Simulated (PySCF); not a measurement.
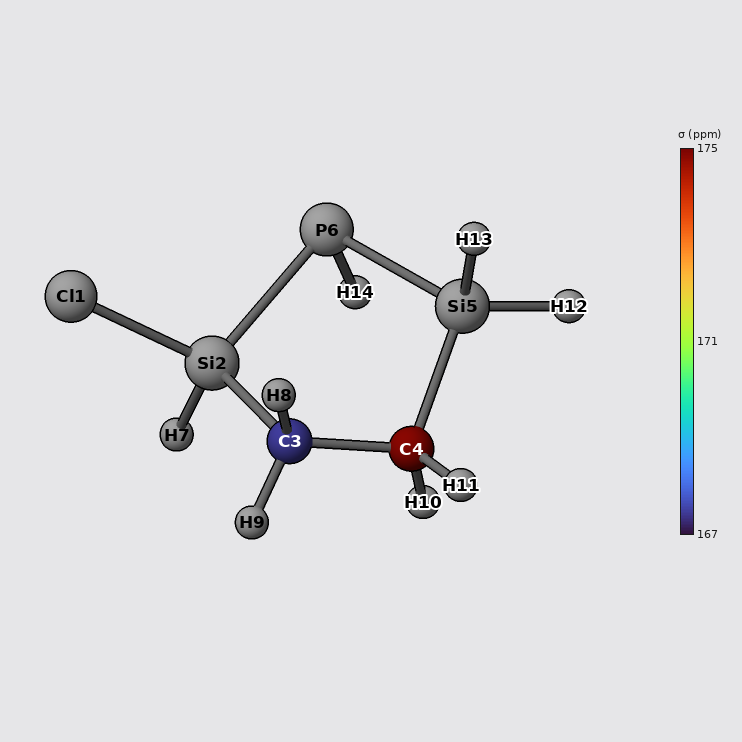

Atoms are coloured by their isotropic NMR shieldings (C only, the others grey). The geometry was computed by an optimisation with PBE0-D3(BJ)/def2-SVP. No frequency run is at hand to confirm it as a minimum. Level of theory: GIAO PBE0/6-311+G(2d,p) NMR shielding, non-relativistic, gas phase (PySCF 2.14.0).

Give the isotropic NMR shieldings of the C atoms atom by atom.

| atom | σ (ppm) |
| --- | --- |
| C3 | 167.5 |
| C4 | 174.9 |

Timing: the PBE0/6-311+G(2d,p) NMR shielding run behind this (14 atoms in its input) took 34 s (wall time) on one thread (processor not recorded).
